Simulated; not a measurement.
```xyz
9
charge 0, multiplicity 1
B    -2.5524   -0.4351    0.9107
C    -1.4331    0.0543    0.3329
Si    0.0300    0.5289   -0.3473
Si    1.9526   -0.7994   -0.3502
H    -3.5318   -0.8488    1.4096
H     1.6601   -2.0911    0.3155
H     0.2040    1.8541   -1.0053
H     3.0431   -0.0838    0.3663
H     2.3878   -1.0282   -1.7548
```

Work out the structure from the coordinates.

It has 9 atoms: 1 carbon, 5 hydrogen, 1 boron and 2 silicon (CH5BSi2). This geometry has Cs symmetry. Coordination: 1 B linear; 1 C linear; 1 Si trigonal planar; 1 Si tetrahedral.

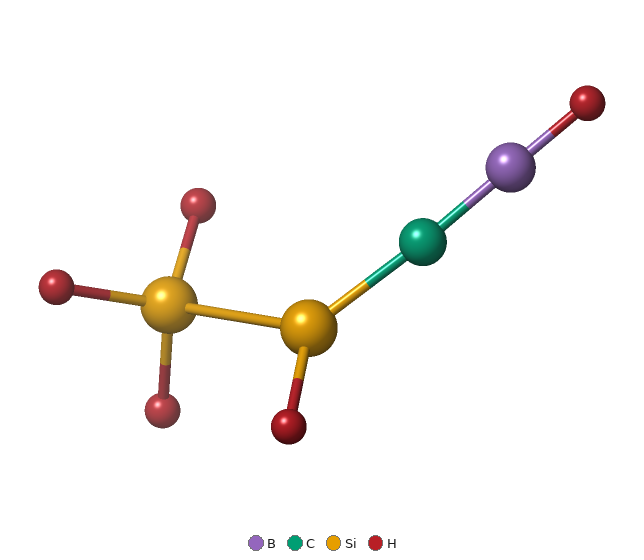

The picture comes from a calculation with the program.

Run time: the B3LYP-D4/def2-TZVPP run behind this (9 atoms in its input) took 8 s (wall time) on 2 threads of AMD EPYC 7571. The host was shared with other jobs. The program was a development build.
